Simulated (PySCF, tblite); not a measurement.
# C4H8AsBO: geometry, infrared bands and NMR shifts

What infrared bands and NMR shifts should C4H8AsBO (`C#CB(O)[AsH]CC`) show?

Computed with tblite 0.8.0 and PySCF 2.14.0, with density-fitted response routines of our own, on a single molecule in the gas phase. Atoms count from 0, in the outputs and in this text.

## 1. Starting geometry

15 atoms, charge 0, multiplicity 1; geometry from: force field or distance geometry start.

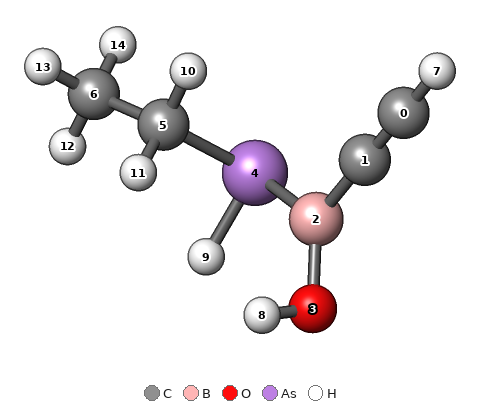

The starting geometry (carbon grey, boron pink, oxygen red, arsenic purple, hydrogen white), atoms numbered.

## 2. Relaxing the molecule with GFN2-xTB

Job settings and geometry (Å):

```
{"job": {"kind": "relax", "xc": "GFN2-xTB", "basis": "xTB"}, "charge": 0, "multiplicity": 1}
C      3.377700     0.516700     0.834300
C      2.530400     0.224700     0.008400
B      1.481200    -0.164100    -1.016600
O      1.705500    -1.269400    -1.939700
As    -0.276400     0.889000    -1.111700
C     -1.008500     0.035900     0.503600
C     -2.468000     0.408000     0.673400
H      4.107200     0.787200     1.557100
H      1.342300    -2.069400    -1.458700
H     -0.949200    -0.157200    -2.064400
H     -0.431100     0.383900     1.388000
H     -0.910900    -1.070400     0.426800
H     -3.059800     0.053500    -0.187600
H     -2.865500    -0.075200     1.592200
H     -2.579400     1.514900     0.772900
```

The run is started by

```
> OMP_NUM_THREADS=1 python probes_run.py task.json out
```

This one command runs all jobs of the session in turn.

The program printed:

```text
step      E/eV     max force
  0    -550.28495    2.599
  1    -550.43644    2.152
  2    -550.41995    3.717
  3    -550.51673    0.580
  4    -550.52776    0.369
  5    -550.54232    0.361
  6    -550.54929    0.264
  7    -550.55619    0.243
  8    -550.56567    0.369
  9    -550.58036    0.641
 10    -550.60375    1.432
 11    -550.64531    1.253
 12    -550.73399    2.255
 13    -550.38420    7.410
 14    -550.86382    1.000
 15    -550.91325    1.066
 16    -551.03013    1.206
 17    -551.06171    0.589
 18    -551.09583    0.479
 19    -551.11296    0.402
 20    -551.12583    0.385
 21    -551.13676    0.293
 22    -551.14232    0.187
 23    -551.14504    0.161
 24    -551.14737    0.174
 25    -551.15029    0.213
 26    -551.15319    0.234
 27    -551.15604    0.218
 28    -551.15831    0.179
 29    -551.16016    0.141
 30    -551.16157    0.123
 31    -551.16268    0.114
 32    -551.16366    0.095
 33    -551.16451    0.081
 34    -551.16516    0.084
 35    -551.16565    0.061
 36    -551.16603    0.053
 37    -551.16640    0.068
 38    -551.16680    0.083
 39    -551.16728    0.081
 40    -551.16786    0.074
 41    -551.16860    0.071
 42    -551.16952    0.079
 43    -551.17055    0.089
 44    -551.17156    0.082
 45    -551.17250    0.071
 46    -551.17344    0.079
 47    -551.17445    0.099
 48    -551.17548    0.089
 49    -551.17658    0.104
 50    -551.17786    0.119
 51    -551.17939    0.131
 52    -551.18077    0.094
 53    -551.18149    0.063
 54    -551.18172    0.041
 55    -551.18186    0.030
 56    -551.18200    0.029
 57    -551.18228    0.045
 58    -551.18253    0.043
 59    -551.18277    0.037
 60    -551.18296    0.034
 61    -551.18313    0.039
 62    -551.18332    0.044
 63    -551.18356    0.038
 64    -551.18382    0.042
 65    -551.18407    0.041
 66    -551.18431    0.048
 67    -551.18455    0.047
 68    -551.18477    0.038
 69    -551.18492    0.031
 70    -551.18503    0.035
 71    -551.18515    0.035
 72    -551.18536    0.048
 73    -551.18567    0.060
 74    -551.18601    0.059
 75    -551.18629    0.044
 76    -551.18651    0.034
 77    -551.18670    0.037
 78    -551.18686    0.029
 79    -551.18701    0.025
 80    -551.18715    0.030
 81    -551.18730    0.038
 82    -551.18750    0.045
 83    -551.18774    0.036
 84    -551.18797    0.036
 85    -551.18818    0.042
 86    -551.18840    0.037
 87    -551.18858    0.029
 88    -551.18870    0.026
 89    -551.18880    0.027
 90    -551.18894    0.041
 91    -551.18916    0.050
 92    -551.18942    0.040
 93    -551.18961    0.038
 94    -551.18975    0.030
 95    -551.18992    0.041
 96    -551.19019    0.046
 97    -551.19065    0.058
 98    -551.19132    0.073
 99    -551.19199    0.090
100    -551.19268    0.093
101    -551.19366    0.117
102    -551.19495    0.114
103    -551.19585    0.154
104    -551.19510    0.354
105    -551.19703    0.047
106    -551.19736    0.045
107    -551.19810    0.085
108    -551.19847    0.079
109    -551.19917    0.155
110    -551.19932    0.076
111    -551.19975    0.060
112    -551.20000    0.048
113    -551.20040    0.076
114    -551.20080    0.063
115    -551.20111    0.046
116    -551.20134    0.037
117    -551.20152    0.041
118    -551.20171    0.038
119    -551.20193    0.033
120    -551.20216    0.035
121    -551.20228    0.032
122    -551.20235    0.025
123    -551.20239    0.013
124    -551.20241    0.010
125    -551.20242    0.008
```

Relaxation path: (not every step is listed) (the energy doesn't fall at every step)

| step | energy from step 0 (eV) | largest force (eV/Å) |
| --- | --- | --- |
| 0 | 0.0000 | 2.5991 |
| 1 | -0.1515 | 2.1522 |
| 2 | -0.1350 | 3.7167 |
| 3 | -0.2318 | 0.5802 |
| 4 | -0.2428 | 0.3688 |
| 5 | -0.2574 | 0.3612 |
| 6 | -0.2643 | 0.2636 |
| 7 | -0.2712 | 0.2433 |
| 8 | -0.2807 | 0.3693 |
| 19 | -0.8280 | 0.4023 |
| 30 | -0.8766 | 0.1228 |
| 41 | -0.8836 | 0.0714 |
| 52 | -0.8958 | 0.0938 |
| 63 | -0.8986 | 0.0378 |
| 74 | -0.9011 | 0.0590 |
| 85 | -0.9032 | 0.0420 |
| 96 | -0.9052 | 0.0461 |
| 107 | -0.9131 | 0.0847 |
| 118 | -0.9168 | 0.0383 |
| 120 | -0.9172 | 0.0346 |
| 121 | -0.9173 | 0.0324 |
| 122 | -0.9174 | 0.0255 |
| 123 | -0.9174 | 0.0126 |
| 124 | -0.9175 | 0.0102 |
| 125 | -0.9175 | 0.0077 |

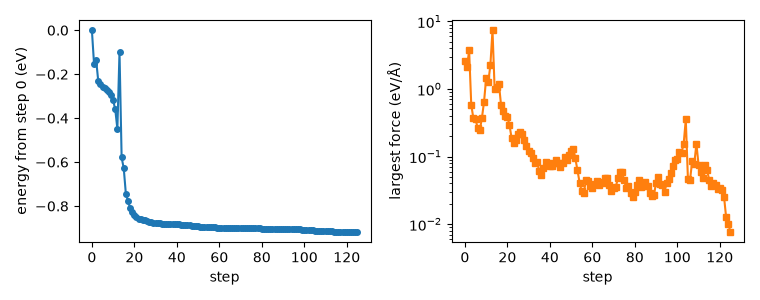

Energy and force, step by step.

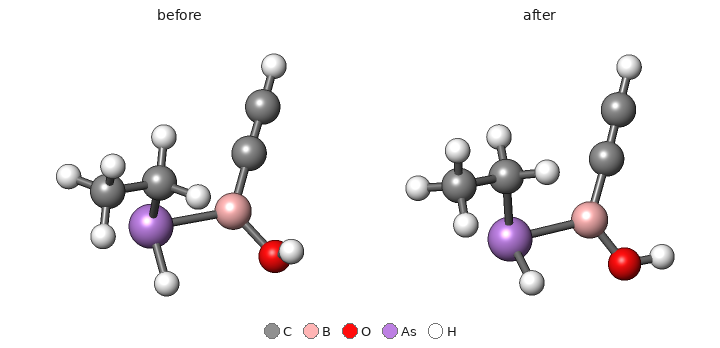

Before and after, at one scale.

Distances of close pairs at the start and the end, largest changes first:

```
  bond  before (Å)  after (Å)  change (Å)
 B2–O3       1.457      1.340      -0.118
As4–H9       1.567      1.509      -0.057
 O3–H8       1.002      0.959      -0.042
As4–C5       1.968      2.005      +0.037
C6–H14       1.117      1.090      -0.027
C6–H13       1.112      1.090      -0.022
C5–H11       1.113      1.093      -0.020
C5–H10       1.112      1.094      -0.018
```

The next job starts from the end point, and lists it.

## 3. Vibrational analysis with GFN2-xTB

Job settings and geometry (Å):

```
{"job": {"kind": "ir", "xc": "GFN2-xTB", "basis": "xTB"}, "charge": 0, "multiplicity": 1}
C      2.974954     0.125902     0.991964
C      2.299398    -0.078212     0.015311
B      1.392147    -0.319775    -1.182424
O      1.729377    -1.118228    -2.203761
As    -0.417650     0.613793    -1.332352
C     -0.970543     0.284743     0.566242
C     -2.464194     0.489406     0.782298
H      3.573028     0.305660     1.839092
H      2.584445    -1.552949    -2.181234
H     -1.092334    -0.622193    -1.875739
H     -0.404604     0.980948     1.192406
H     -0.683964    -0.725153     0.871013
H     -3.035089    -0.196829     0.156585
H     -2.737119     0.315062     1.823066
H     -2.752267     1.505814     0.515620
```

The program printed:

```text
mode    cm-1     km/mol
  1      24.9      1.09
  2      58.9      0.04
  3      71.4      0.37
  4     113.1      0.54
  5     182.2      0.01
  6     229.2      0.07
  7     236.0      3.33
  8     257.6      0.04
  9     321.6      4.15
 10     436.9      5.33
 11     494.9     13.34
 12     535.6     40.19
 13     642.7     11.93
 14     650.9    102.26
 15     663.5     49.19
 16     681.9     50.67
 17     711.4     57.34
 18     789.1     69.92
 19     867.1     99.46
 20     987.2     20.13
 21    1009.0      6.94
 22    1056.5    148.10
 23    1068.1     15.48
 24    1233.5      3.42
 25    1248.0     27.65
 26    1258.9    236.76
 27    1408.7      1.72
 28    1465.5      0.86
 29    1496.5      1.95
 30    1497.6      4.16
 31    1863.0    797.59
 32    2193.8     18.33
 33    2924.8     55.56
 34    2940.8     29.74
 35    2995.7     56.03
 36    2999.1     54.18
 37    3009.2     23.62
 38    3352.9      1.52
 39    3548.7      5.25
```

Which atoms move in the most intense modes:

| cm⁻¹ | km/mol | atoms |
| --- | --- | --- |
| 651 | 102.3 | H8 49 %, H7 12 %, H9 10 % |
| 711 | 57.3 | H7 50 %, H9 19 %, B2 11 % |
| 789 | 69.9 | H9 36 %, H10 14 %, H11 14 %, H12 12 % |
| 867 | 99.5 | B2 34 %, H8 28 %, O3 16 %, C0 12 % |
| 1056 | 148.1 | H8 47 %, B2 33 % |
| 1259 | 236.8 | B2 66 %, O3 28 % |
| 1863 | 797.6 | H9 99 % |
| 2996 | 56.0 | H12 55 %, H13 35 % |

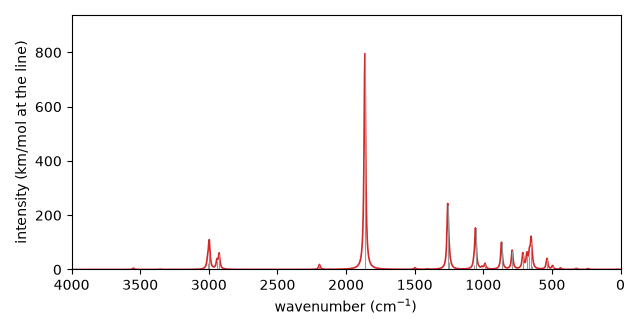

The infrared spectrum from these modes, unscaled. Lines are broadened to a width of 14 cm⁻¹ (Lorentzian).

## 4. NMR shieldings: PBE0/pcSseg-1

Same as in step 3 but for these lines:

```diff
@@ -1,2 +1,2 @@
-{"job": {"kind": "ir", "xc": "GFN2-xTB", "basis": "xTB"}, "charge": 0, "multiplicity": 1}
+{"job": {"kind": "nmr", "xc": "PBE0", "basis": "pcSseg-1"}, "charge": 0, "multiplicity": 1}
 C      2.974954     0.125902     0.991964
```

Method: GIAO PBE0/pcSseg-1 NMR shielding, non-relativistic, gas phase.

The program printed:

```text
coarse grid: 58192 points
cycle   1  E = -2492.2225028089  dE = -1.207e-01  |g| = 9.577e-01  |ddm| = 3.643e+00
cycle   2  E = -2492.1168908160  dE =  1.056e-01  |g| = 1.121e+00  |ddm| = 1.259e+00
cycle   3  E = -2492.3199495073  dE = -2.031e-01  |g| = 2.705e-01  |ddm| = 8.775e-01
cycle   4  E = -2492.3332335227  dE = -1.328e-02  |g| = 8.986e-02  |ddm| = 2.291e-01
cycle   5  E = -2492.3346855658  dE = -1.452e-03  |g| = 4.490e-02  |ddm| = 8.805e-02
cycle   6  E = -2492.3351806609  dE = -4.951e-04  |g| = 7.759e-03  |ddm| = 3.349e-02
cycle   7  E = -2492.3351942151  dE = -1.355e-05  |g| = 2.200e-03  |ddm| = 9.429e-03
cycle   8  E = -2492.3351954615  dE = -1.246e-06  |g| = 6.675e-04  |ddm| = 2.683e-03
final grid: 123304 points
cycle   9  E = -2492.3352069835  dE =  1.781e-08  |g| = 8.644e-04  |ddm| = 2.055e-03
cycle  10  E = -2492.3352067617  dE =  2.218e-07  |g| = 1.265e-03  |ddm| = 1.704e-03
cycle  11  E = -2492.3352071643  dE = -4.027e-07  |g| = 2.574e-04  |ddm| = 1.011e-03
cycle  12  E = -2492.3352071811  dE = -1.676e-08  |g| = 3.396e-05  |ddm| = 1.916e-04
cycle  13  E = -2492.3352071814  dE = -3.174e-10  |g| = 6.386e-06  |ddm| = 3.753e-05
converged SCF energy = -2492.3352071814

GIAO shielding tensors (ppm)
atom      isotropic    diamagn.    paramagn.     s11        s22        s33       span
  0 C       76.014     261.092    -185.078     11.952     21.677    194.414    182.461
  1 C       96.196     259.330    -163.134    -10.442      3.276    295.752    306.194
  2 B       48.783     193.000    -144.217     -9.674     57.588     98.435    108.108
  3 O      134.206     380.421    -246.215    -11.680    115.151    299.146    310.827
  4 As    1626.596    2877.957   -1251.361   1483.479   1631.654   1764.654    281.175
  5 C      168.190     249.435     -81.246    147.725    171.650    185.194     37.469
  6 C      168.823     244.897     -76.074    156.980    161.566    187.923     30.943
  7 H       28.566      33.509      -4.943     24.549     25.144     36.006     11.457
  8 H       25.196      27.775      -2.579     20.948     21.292     33.348     12.400
  9 H       28.667      31.006      -2.339     21.717     25.378     38.908     17.191
 10 H       30.130      33.040      -2.910     24.160     29.728     36.502     12.343
 11 H       29.386      33.361      -3.974     23.220     29.693     35.246     12.025
 12 H       30.646      29.168       1.478     25.534     29.445     36.959     11.425
 13 H       30.119      28.184       1.935     24.839     27.178     38.339     13.500
 14 H       30.337      28.838       1.499     25.848     28.691     36.472     10.624
```

It took 50 s on 1 thread of Arm Neoverse N1, shared host; peak memory 0.97 GiB.

Shifts follow as δ = σ(reference) − σ, with reference shieldings (ppm) from runs at the same level and on the same kind of geometry: ¹H TMS 31.72, ¹³C TMS 186.9, ¹⁷O H2O 336.1, ¹¹B BF3·OEt2 100.1, ⁷⁵As AsH3 1989. The references are single molecules in the gas phase, so shifts against H2O, NH3, PH3, H3PO4 or CFCl3 are not on the usual liquid scales and can be off by tens of ppm. Shifts against hydride references such as AlH4− lie on their own scale. Atoms listed in one row are averaged.

| atoms | environment | σ (ppm) | δ (ppm) |
| --- | --- | --- | --- |
| C0 | terminal alkyne carbon | 76.0 | 110.9 |
| C1 | alkyne carbon | 96.2 | 90.7 |
| C5 | sp3 CH2 bonded to As | 168.2 | 18.7 |
| C6 | methyl carbon | 168.8 | 18.1 |
| H8 | hydrogen on an oxygen bonded to B | 25.20 | 6.52 |
| H7 | hydrogen on a terminal alkyne carbon | 28.57 | 3.15 |
| H9 | hydrogen on an arsenic bonded to C, B | 28.67 | 3.05 |
| H10, H11 | hydrogen on an sp3 CH2 bonded to As | 29.76 | 1.96 |
| H12, H13, H14 | hydrogen on a methyl carbon | 30.37 | 1.35 |
| B2 | boron bonded to C, As, O | 48.8 | 51.3 |
| O3 | oxygen bonded to B, H | 134.2 | 201.9 |
| As4 | arsenic bonded to C, B, H | 1627 | 362 |

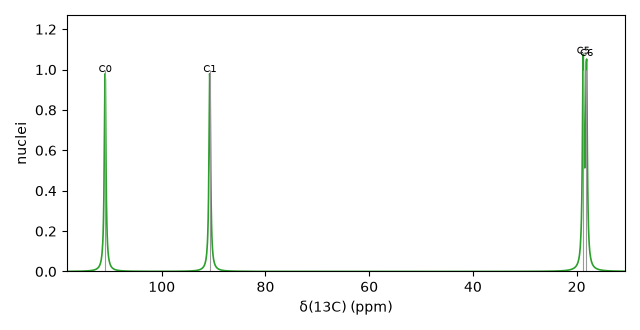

¹³C lines at the computed shifts, without couplings. Lines are broadened to a width of 0.37 ppm (Lorentzian).

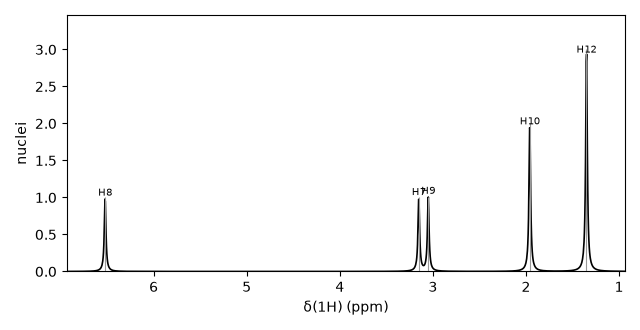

¹H lines at the computed shifts, without couplings. Lines are broadened to a width of 0.02 ppm (Lorentzian).

The run also stored atomic charges by several schemes (e):

```csv
atoms,Mulliken,IAO,Hirshfeld,ESP fit
C0,-0.23,-0.18,-0.07,-0.29
C1,-0.09,-0.16,-0.13,-0.28
B2,0.51,0.19,0.16,0.63
O3,-0.36,-0.49,-0.23,-0.64
As4,-0.16,0.22,0.08,-0.31
C5,-0.42,-0.41,-0.11,0.12
C6,-0.25,-0.41,-0.12,-0.33
```

IAO charges:

C0 -0.18; C1 -0.16; B2 0.19; O3 -0.49; As4 0.22; C5 -0.41; C6 -0.41; H7 0.21; H8 0.37; H9 -0.03; H10 0.14; H11 0.14; H12 0.14; H13 0.14; H14 0.14

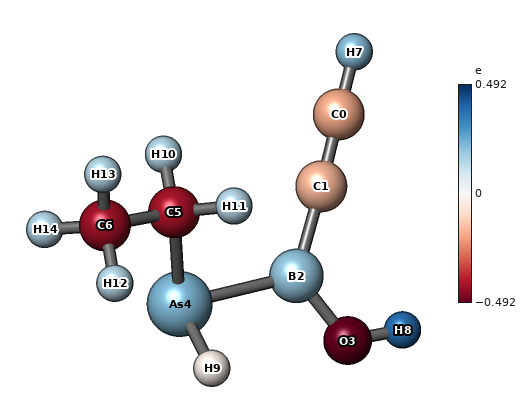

IAO charges, as colours on the atoms.

Mayer bond orders: C0–C1 2.53, C1–B2 0.98, B2–O3 1.32, B2–As4 0.93, As4–C5 0.99, C5–C6 1.04.

## 5. Summary of results

| quantity | value |
| --- | --- |
| strongest single infrared mode (GFN2-xTB) | 1863 cm⁻¹, 798 km/mol |
| zero-point energy (GFN2-xTB) | 67.9 kcal/mol |
| ¹³C shifts against TMS (PBE0/pcSseg-1) | 110.9, 90.7, 18.7, 18.1 ppm |
| ¹H shifts against TMS (PBE0/pcSseg-1, means over atoms taken as alike) | 6.52, 3.15, 3.05, 1.96, 1.35 ppm |
| ¹¹B shifts against BF3·OEt2 (PBE0/pcSseg-1) | 51.3 ppm |
| ¹⁷O shifts against H2O (PBE0/pcSseg-1) | 201.9 ppm |
| ⁷⁵As shifts against AsH3 (PBE0/pcSseg-1) | 362 ppm |

The optimisation took 125 steps and gained 0.917 eV; among the close pairs (by a distance rule), B2–O3 changed most, from 1.457 to 1.340 Å. No mode is imaginary among the 39: a minimum at this level. The strongest single mode, at 1863 cm⁻¹, moves mainly H9. Unscaled tight-binding wavenumbers are off by several per cent, some by more. Its intensities can rank the bands wrongly. Spin-orbit coupling is left out, which matters for shieldings and couplings at and beside the heavy atoms.
